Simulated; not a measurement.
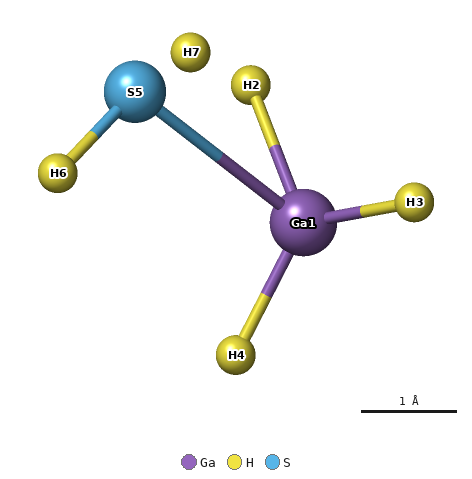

The starting structure (ball-and-stick view, seen at a tilt; atoms are numbered from 1 in the order of the input). Sticks mark near contacts. Bond lengths as drawn: Ga–H 1.57 to 1.92 Å, Ga–S 2.57 Å and H–S 1.40 Å.

## GaH₅S: geometry relaxation

- system: GaH₅S
- method: RKS LDA/def2-SVP

The input holds or restrains some coordinates. It belongs to a series of runs on one base structure; here: pulled along the bonds that form and break, towards end A. Figures and captions count atoms from 1; the log counts them from 0 in places.

The input:
```yaml
crystal:
  periodic: [false, false, false]
  atoms:
    - { symbol: Ga, position_ang: [0.0, 0.0, 0.0] }
    - { symbol: H, position_ang: [0.0, 0.0, 1.92] }
    - { symbol: H, position_ang: [1.3596, 0.0, -0.785] }
    - { symbol: H, position_ang: [-1.3596, 0.0, -0.785] }
    - { symbol: S, position_ang: [0.1074, -2.4365, 0.8104] }
    - { symbol: H, position_ang: [-0.6501, -3.2469, -0.0437] }
    - { symbol: H, position_ang: [0.0433, -0.9815, 1.9671] }
basis:
  gaussian: { orbitals: def2-SVP }
hamiltonian:
  xc: lda
relax:
  f_tol: 0.15
  max_steps: 25
  restrain:
    - { distance: [0, 4], at: 3.47, k: 30.0 }
    - { distance: [6, 1], at: 1.86, k: 30.0 }
    - { distance: [0, 1], at: 1.57, k: 30.0 }
    - { distance: [6, 4], at: 1.4, k: 30.0 }
output:
  orbitals: {}
```

Run as:
```bash
dft run input.yaml --threads 1 --pin off --max-ram 2048MiB --backend cpu --events-out ev --progress --plain --runs-dir out
```

What the program printed:
```
The last accepted step is kept in [file] (removed where the run ends without a failure and the disk answers)
Engine: dft, aarch64-unknown-linux-gnu
Functional definition: SPW92
  exchange = slater_x
  correlation = pw_c
850 factors; their error is unknown
mean field evaluation 1: about -63158.8474 eV, gradient 3.7e1 eV
mean field evaluation 2: about -63133.6032 eV, gradient 8.9e1 eV
mean field evaluation 4: about -63161.1986 eV, gradient 3.2e0 eV
mean field evaluation 8: about -63161.2299 eV, gradient 1.2e-1 eV
mean field evaluation 16: about -63161.1889 eV, gradient 3.4e-5 eV
mean field -63161.18887104 eV, -2321.1308788194 hartree, gradient 3.4e-5 eV, S^2 0.000000; 0 other end points of the search recorded, 0 dependent functions left out
the calculation of the forces begins
reference -63161.18890508 eV, -2321.1308800703 hartree; 26, 26 occupied and 49, 49 virtual orbitals, 850 factors
relax step   1: F+E_penalty+E_count = -63161.18887104 eV  Δ(F+E_penalty+E_count) = +0.000e0 eV  max|allowed force component| = 2.460e0 eV/Å  E_restraint = 28.68165000 eV  max|allowed force component, restraints' pulls added| = 3.621e1 eV/Å  Δτ_max = 0.0000 Å  (25 SCF iters, accepted)
  distance Ga 0 - S 4 = 2.5700 Å
  distance H 6 - H 1 = 0.9836 Å
  distance Ga 0 - H 1 = 1.9200 Å
  distance H 6 - S 4 = 1.8599 Å
these checks for a lower state are left out or cut short: starts, cluster_reference, orbital_swaps, neighbouring_geometries, increment
850 factors; their error is unknown
mean field -63160.77474881 eV, -2321.1156601078 hartree, gradient 1.4e-5 eV, S^2 0.000000; 0 other end points of the search recorded, 0 dependent functions left out
the calculation of the forces begins
reference -63160.77478273 eV, -2321.1156613545 hartree; 26, 26 occupied and 49, 49 virtual orbitals, 850 factors
relax step   2: F+E_penalty+E_count = -63160.77474881 eV  Δ(F+E_penalty+E_count) = +4.141e-1 eV  max|allowed force component| = 1.884e0 eV/Å  E_restraint = 13.46919295 eV  max|allowed force component, restraints' pulls added| = 2.409e1 eV/Å  Δτ_max = 0.1913 Å  (34 SCF iters, accepted)
  distance Ga 0 - S 4 = 2.8198 Å
  distance H 6 - H 1 = 1.2975 Å
  distance Ga 0 - H 1 = 1.8288 Å
  distance H 6 - S 4 = 1.7031 Å
these checks for a lower state are left out or cut short: starts, cluster_reference, orbital_swaps, neighbouring_geometries, increment
850 factors; their error is unknown
mean field evaluation 32: about -63160.9243 eV, gradient 1.4e-5 eV
mean field -63160.92426718 eV, -2321.1211548066 hartree, gradient 1.4e-5 eV, S^2 0.000000; 0 other end points of the search recorded, 0 dependent functions left out
the calculation of the forces begins
reference -63160.92430093 eV, -2321.1211560469 hartree; 26, 26 occupied and 49, 49 virtual orbitals, 850 factors
relax step   3: F+E_penalty+E_count = -63160.92426718 eV  Δ(F+E_penalty+E_count) = -1.495e-1 eV  max|allowed force component| = 1.826e0 eV/Å  E_restraint = 3.97862365 eV  max|allowed force component, restraints' pulls added| = 1.235e1 eV/Å  Δτ_max = 0.1949 Å  (31 SCF iters, accepted)
  distance Ga 0 - S 4 = 3.0759 Å
  distance H 6 - H 1 = 1.6056 Å
  distance Ga 0 - H 1 = 1.7155 Å
  distance H 6 - S 4 = 1.5553 Å
these checks for a lower state are left out or cut short: starts, cluster_reference, orbital_swaps, neighbouring_geometries, increment
850 factors; their error is unknown
mean field -63161.49229552 eV, -2321.1420294632 hartree, gradient 4.9e-5 eV, S^2 0.000000; 0 other end points of the search recorded, 0 dependent functions left out
the calculation of the forces begins
reference -63161.49232916 eV, -2321.1420306993 hartree; 26, 26 occupied and 49, 49 virtual orbitals, 850 factors
relax step   4: F+E_penalty+E_count = -63161.49229552 eV  Δ(F+E_penalty+E_count) = -5.680e-1 eV  max|allowed force component| = 1.799e0 eV/Å  E_restraint = 0.28705775 eV  max|allowed force component, restraints' pulls added| = 2.678e0 eV/Å  Δτ_max = 0.1947 Å  (28 SCF iters, accepted)
  distance Ga 0 - S 4 = 3.3461 Å
  distance H 6 - H 1 = 1.8436 Å
  distance Ga 0 - H 1 = 1.6016 Å
  distance H 6 - S 4 = 1.4502 Å
these checks for a lower state are left out or cut short: starts, cluster_reference, orbital_swaps, neighbouring_geometries, increment
850 factors; their error is unknown
mean field -63162.11401620 eV, -2321.1648772769 hartree, gradient 9.4e-6 eV, S^2 0.000000; 0 other end points of the search recorded, 0 dependent functions left out
the calculation of the forces begins
reference -63162.11405054 eV, -2321.1648785387 hartree; 26, 26 occupied and 49, 49 virtual orbitals, 850 factors
relax step   5: F+E_penalty+E_count = -63162.11401620 eV  Δ(F+E_penalty+E_count) = -6.217e-1 eV  max|allowed force component| = 7.021e-1 eV/Å  E_restraint = 0.06023369 eV  max|allowed force component, restraints' pulls added| = 1.281e0 eV/Å  Δτ_max = 0.2000 Å  (27 SCF iters, accepted)
  distance Ga 0 - S 4 = 3.4100 Å
  distance H 6 - H 1 = 1.8553 Å
  distance Ga 0 - H 1 = 1.5810 Å
  distance H 6 - S 4 = 1.4166 Å
these checks for a lower state are left out or cut short: starts, cluster_reference, orbital_swaps, neighbouring_geometries, increment
850 factors; their error is unknown
mean field -63162.20324815 eV, -2321.1681564906 hartree, gradient 1.5e-5 eV, S^2 0.000000; 0 other end points of the search recorded, 0 dependent functions left out
the calculation of the forces begins
reference -63162.20328277 eV, -2321.1681577628 hartree; 26, 26 occupied and 49, 49 virtual orbitals, 850 factors
relax step   6: F+E_penalty+E_count = -63162.20324815 eV  Δ(F+E_penalty+E_count) = -8.923e-2 eV  max|allowed force component| = 6.740e-1 eV/Å  E_restraint = 0.01750697 eV  max|allowed force component, restraints' pulls added| = 6.016e-1 eV/Å  Δτ_max = 0.2000 Å  (26 SCF iters, accepted)
  distance Ga 0 - S 4 = 3.4370 Å
  distance H 6 - H 1 = 1.8596 Å
  distance Ga 0 - H 1 = 1.5780 Å
  distance H 6 - S 4 = 1.4037 Å
these checks for a lower state are left out or cut short: starts, cluster_reference, orbital_swaps, neighbouring_geometries, increment
850 factors; their error is unknown
mean field -63162.22778493 eV, -2321.1690582006 hartree, gradient 1.4e-5 eV, S^2 0.000000; 0 other end points of the search recorded, 0 dependent functions left out
the calculation of the forces begins
reference -63162.22781951 eV, -2321.1690594713 hartree; 26, 26 occupied and 49, 49 virtual orbitals, 850 factors
relax step   7: F+E_penalty+E_count = -63162.22778493 eV  Δ(F+E_penalty+E_count) = -2.454e-2 eV  max|allowed force component| = 6.220e-1 eV/Å  E_restraint = 0.00673632 eV  max|allowed force component, restraints' pulls added| = 2.883e-1 eV/Å  Δτ_max = 0.1995 Å  (25 SCF iters, accepted)
  distance Ga 0 - S 4 = 3.4500 Å
  distance H 6 - H 1 = 1.8616 Å
  distance Ga 0 - H 1 = 1.5762 Å
  distance H 6 - S 4 = 1.3971 Å
these checks for a lower state are left out or cut short: starts, cluster_reference, orbital_swaps, neighbouring_geometries, increment
850 factors; their error is unknown
mean field evaluation 64: about -63162.2380 eV, gradient 5.4e-4 eV
mean field -63162.23802716 eV, -2321.1694345953 hartree, gradient 1.8e-5 eV, S^2 0.000000; 0 other end points of the search recorded, 0 dependent functions left out
the calculation of the forces begins
reference -63162.23806169 eV, -2321.1694358644 hartree; 26, 26 occupied and 49, 49 virtual orbitals, 850 factors
relax step   8: F+E_penalty+E_count = -63162.23802716 eV  Δ(F+E_penalty+E_count) = -1.024e-2 eV  max|allowed force component| = 5.947e-1 eV/Å  E_restraint = 0.00518592 eV  max|allowed force component, restraints' pulls added| = 5.977e-2 eV/Å  Δτ_max = 0.2000 Å  (26 SCF iters, accepted)
```

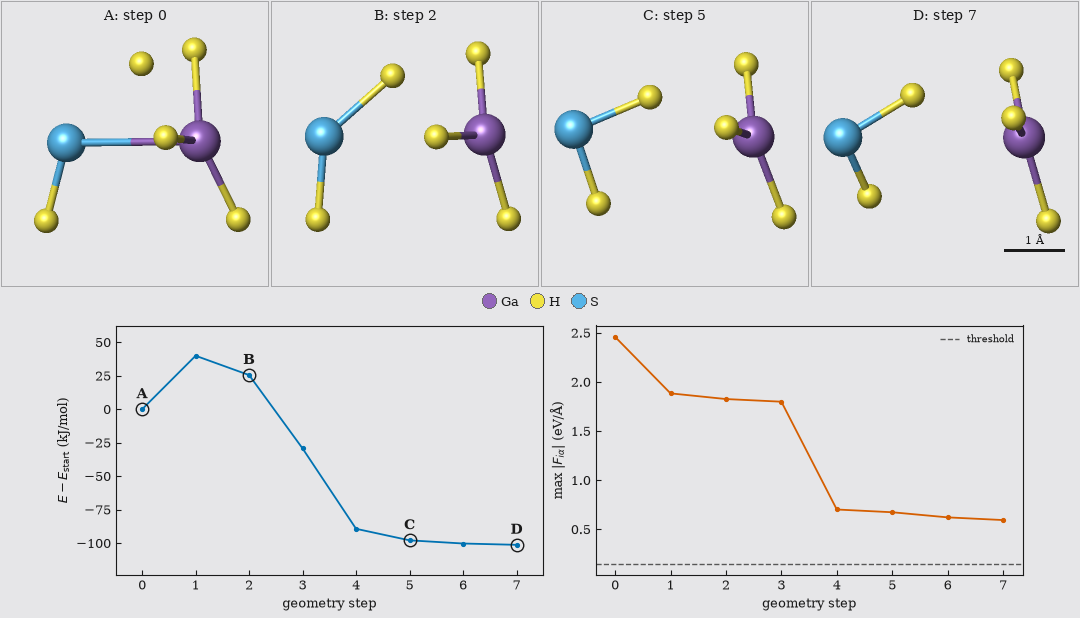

Frames of the restrained relaxation (ball-and-stick view, seen at a tilt) above the curves, on which the letters mark them (the first geometry is step 0 here and step 1 in the log).

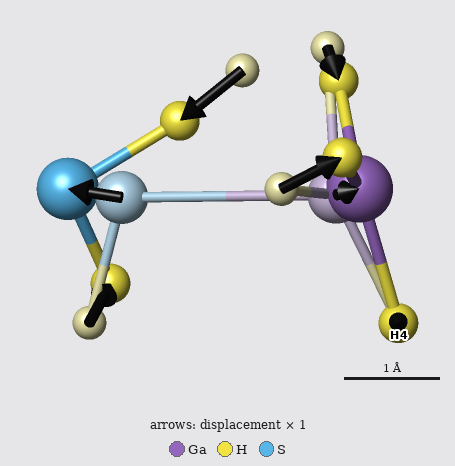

Start (faint) and end (solid) with the displacements as black arrows, at true length (ball-and-stick view, seen at a tilt). The two geometries are laid on each other by the best rigid fit. The largest move after the best rigid fit is that of H7, 0.85 Å. Largest moves by element: H 0.85 Å, S 0.60 Å, Ga 0.32 Å. Among the contacts that change: Ga1–S5 2.570 → 3.454 Å, S5–H7 1.860 → 1.393 Å, Ga1–H2 1.920 → 1.575 Å, S5–H6 1.400 → 1.365 Å. New bonds form: S5–H7 (1.86 → 1.39 Å). Bonds break: Ga1–S5 (2.57 → 3.45 Å). Among the angles that change: H3–Ga1–H4 120.0° → 123.6°, H2–Ga1–H4 120.0° → 117.0°. After 7 geometry steps the energy has fallen by 101.2 kJ/mol. The largest force component goes from 2.5 to 0.59 eV/Å. (Atoms are counted from 1 in the order of the input.)

```
  distance Ga 0 - S 4 = 3.4540 Å
  distance H 6 - H 1 = 1.8634 Å
  distance Ga 0 - H 1 = 1.5749 Å
  distance H 6 - S 4 = 1.3926 Å
850 factors; their error is unknown
mean field -63162.23802716 eV, -2321.1694345953 hartree, gradient 1.8e-5 eV, S^2 0.000000; 1 other end points of the search recorded, 0 dependent functions left out
the calculation of the forces begins
reference -63162.23806169 eV, -2321.1694358644 hartree; 26, 26 occupied and 49, 49 virtual orbitals, 850 factors
Total energy: -63162.23806169 eV, -2321.1694358644 hartree
Atom 0 at     0.074536     0.300965    -0.084434 Å, force     0.005734    -0.468420     0.035415 eV/Å
Atom 1 at    -0.027913     0.095333     1.473572 Å, force    -0.026594     0.142049     0.143458 eV/Å
Atom 2 at     1.436568     0.748031    -0.712320 Å, force    -0.002121     0.001290    -0.007776 eV/Å
Atom 3 at    -1.229495     0.059694    -0.922179 Å, force     0.007960     0.038145    -0.026399 eV/Å
Atom 4 at     0.285627    -2.967283     1.012862 Å, force    -0.113378     0.594659    -0.010772 eV/Å
Atom 5 at    -1.025882    -3.141140     0.675754 Å, force     0.020427     0.009498    -0.011880 eV/Å
Atom 6 at    -0.012841    -1.760500     1.640546 Å, force     0.107973    -0.317221    -0.122046 eV/Å
Dipole moment:    -0.220236    -0.002827     0.072999 e Å
```

Trajectory as extended XYZ (Å, eV, eV/Å), 8 frames, from step=1 to step=8:
```
7
Properties=species:S:1:pos:R:3:forces:R:3 step=1 energy=-63161.18887
Ga    0.0000    0.0000    0.0000    0.2485  -2.4596  -0.1538
H     0.0000    0.0000    1.9200    0.2227  -0.3637  -0.2110
H     1.3596    0.0000   -0.7850    0.1865   0.6440   0.4546
H    -1.3596    0.0000   -0.7850   -0.2575   0.5244   0.6505
S     0.1074   -2.4365    0.8104    0.4679   0.1562  -0.5853
H    -0.6501   -3.2469   -0.0437   -0.0274   0.6784   0.6546
H     0.0433   -0.9815    1.9671   -0.8406   0.8204  -0.8095
7
Properties=species:S:1:pos:R:3:forces:R:3 step=2 energy=-63160.77475
Ga   -0.0039    0.1366    0.0135    0.4313  -1.8844   0.6339
H    -0.0038    0.1282    1.8423    0.1240  -0.3542  -0.8379
H     1.3603    0.0072   -0.7801   -0.0327   0.4908   0.4206
H    -1.3617    0.0061   -0.7788   -0.1236   0.3178   0.5433
S     0.1160   -2.5353    0.9068    1.3629   0.4119  -0.1275
H    -0.6503   -3.2415   -0.0371   -0.4800   0.9606   0.9186
H     0.0441   -1.1662    1.9171   -1.2818   0.0575  -1.5511
7
Properties=species:S:1:pos:R:3:forces:R:3 step=3 energy=-63160.92427
Ga   -0.0043    0.2808    0.0360    0.3348  -1.6882   0.5189
H    -0.0056    0.2481    1.7511    0.0166   0.2073  -0.9572
H     1.3564    0.0123   -0.7741   -0.2573   0.5236   0.3981
H    -1.3600    0.0079   -0.7715    0.1342   0.3535   0.4440
S     0.1489   -2.6374    0.9963    1.4761   0.0223   0.2683
H    -0.6614   -3.2234   -0.0191   -0.3919   1.4711   1.1544
H     0.0267   -1.3532    1.8651   -1.3125  -0.8895  -1.8265
7
Properties=species:S:1:pos:R:3:forces:R:3 step=4 energy=-63161.49230
Ga   -0.0077    0.3905    0.0477    0.2569  -1.7995  -0.2661
H     0.0003    0.3228    1.6478   -0.0414   0.4171  -0.1879
H     1.3412    0.0379   -0.7590   -0.2712   0.5982   0.2944
H    -1.3487    0.0238   -0.7599    0.1786   0.4644   0.3129
S     0.2222   -2.7771    1.1010    0.3017  -0.1254  -0.3293
H    -0.6801   -3.1465    0.0331    0.3689   1.3231   1.4465
H    -0.0266   -1.5164    1.7731   -0.7934  -0.8779  -1.2705
7
Properties=species:S:1:pos:R:3:forces:R:3 step=5 energy=-63162.11402
Ga   -0.0036    0.2758   -0.0130    0.2144  -0.7021   0.2575
H    -0.0150    0.2399    1.5676   -0.0544   0.1985   0.0267
H     1.3571    0.2195   -0.7561    0.1938   0.1872  -0.0784
H    -1.3477    0.1663   -0.7818   -0.2458   0.0607  -0.0739
S     0.2706   -2.9026    1.1915   -0.0158   0.5585  -0.1409
H    -0.6918   -3.0519    0.2089    0.0951   0.3829   0.4919
H    -0.0689   -1.6120    1.6668   -0.1872  -0.6856  -0.4828
7
Properties=species:S:1:pos:R:3:forces:R:3 step=6 energy=-63162.20325
Ga    0.0288    0.2715   -0.0289    0.1307  -0.5321   0.1079
H    -0.0178    0.1999    1.5468   -0.0377   0.1325   0.0657
H     1.3996    0.4132   -0.7555    0.0838   0.1070  -0.0213
H    -1.3161    0.1273   -0.8100   -0.1025   0.0120  -0.0402
S     0.2978   -2.9395    1.1671   -0.2910   0.6740  -0.2683
H    -0.8140   -3.0793    0.3648    0.1885   0.0949   0.2729
H    -0.0778   -1.6580    1.5994    0.0283  -0.4883  -0.1167
7
Properties=species:S:1:pos:R:3:forces:R:3 step=7 energy=-63162.22779
Ga    0.0666    0.2784   -0.0462    0.0398  -0.4555   0.0256
H    -0.0098    0.1703    1.5244   -0.0084   0.1020   0.1044
H     1.4236    0.6111   -0.7473    0.0108   0.0327   0.0114
H    -1.2679    0.0446   -0.8351   -0.0130   0.0155  -0.0346
S     0.2853   -2.9630    1.1148   -0.3480   0.6220  -0.2476
H    -0.9370   -3.1165    0.4983    0.2543   0.0533   0.1749
H    -0.0602   -1.6899    1.5749    0.0644  -0.3700  -0.0342
7
Properties=species:S:1:pos:R:3:forces:R:3 step=8 energy=-63162.23803
Ga    0.0745    0.3010   -0.0844    0.0057  -0.4684   0.0354
H    -0.0279    0.0953    1.4736   -0.0266   0.1420   0.1435
H     1.4366    0.7480   -0.7123   -0.0021   0.0013  -0.0078
H    -1.2295    0.0597   -0.9222    0.0080   0.0381  -0.0264
S     0.2856   -2.9673    1.0129   -0.1134   0.5947  -0.0108
H    -1.0259   -3.1411    0.6758    0.0204   0.0095  -0.0119
H    -0.0128   -1.7605    1.6405    0.1080  -0.3172  -0.1220
```

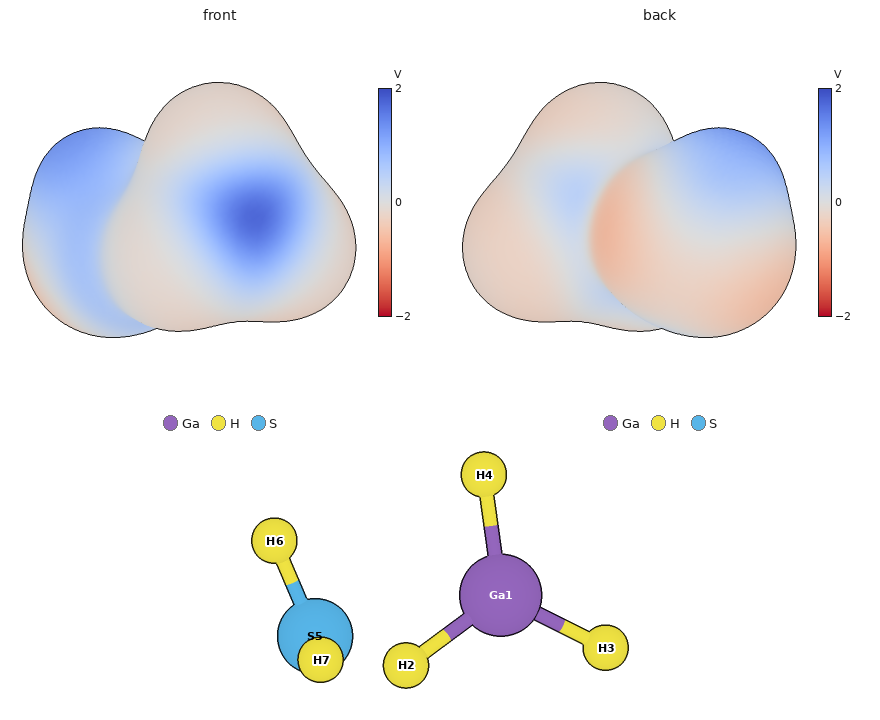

The electrostatic potential painted on the density surface at 0.001 e/bohr³, seen at a tilt and from behind; the colour scale runs from red (negative) to blue (positive). The bare structure is drawn below in the same view.

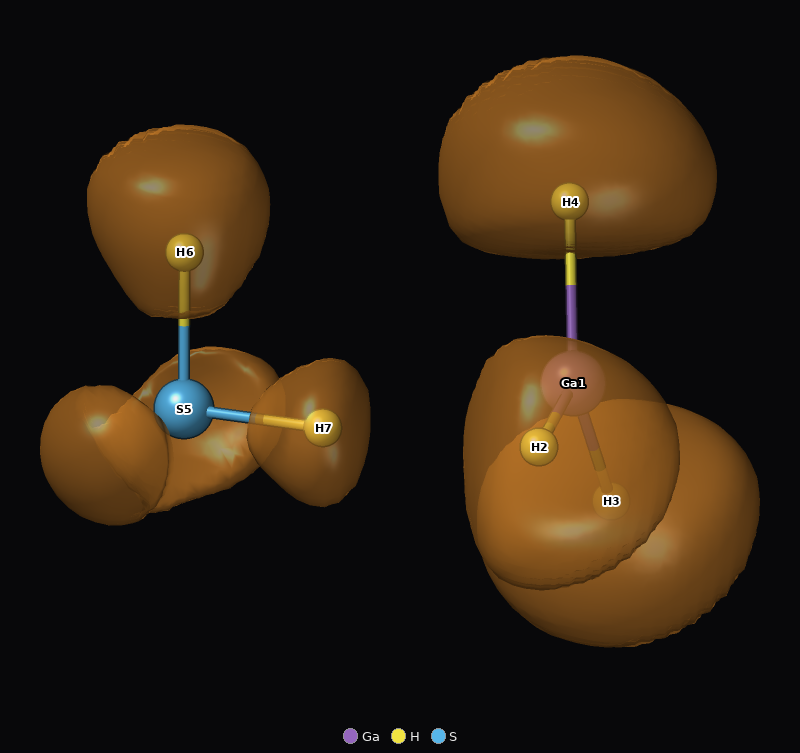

Isosurface of the electron localisation function at 0.9 (orange), seen at a tilt. Only the valence region is drawn (cores and ρ < 0.01 e/Å³ removed). Along the contacts the grid gives the following. S–H (1.37 Å): the ELF climbs to about 1 towards the hydrogen, as it does in any bond to H.

Results in brief:

```tsv
quantity	value
outcome	converged under the restraints of the input
total energy	−63162.2381 eV
mean-field energy	−63162.2381 eV
largest force (length of the vector) at the end, held atoms and coordinates included	0.605 eV/Å
hardware	1 thread of Arm Neoverse V1, 24 GiB of memory available, shared host
wall time	11 s
peak memory	0.13 GiB
```
